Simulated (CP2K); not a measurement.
# The F K edge of sulfur hexafluoride in the gas phase

The F K edge of one free molecule of sulfur hexafluoride (SF₆), computed by linear-response time-dependent DFT in CP2K (PBE with 45 % exact exchange, aug-cc-pVDZ basis) at a relaxed geometry; the core level is corrected by the GW2X method. Each line is drawn as a Gaussian of 0.6 eV full width. The dashed line marks the ionisation threshold.

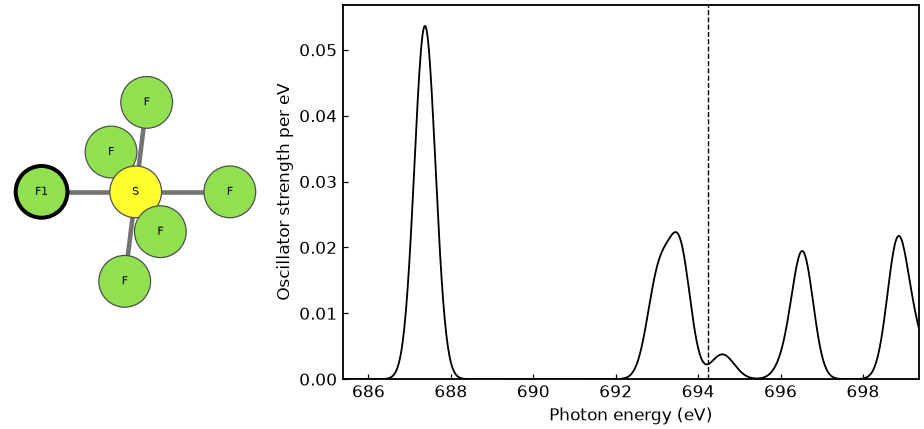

The first maximum lies at 687.4 eV, 6.9 eV below the threshold at 694.2 eV. F1 stands for six atoms with the same bonds; the curves are for one atom. Vibrations and relativity are left out; lines and thresholds can be off by up to about 3 eV. Above the threshold the continuum is cut into single lines by the finite basis, so their positions mean little.

Cost of the run (CP2K, core-level spectrum, PBEh(45%), all-electron, F6S, 7 atoms, basis aug-cc-pVDZ): 18 s of wall time on 2 threads of Arm Neoverse V2, shared host.
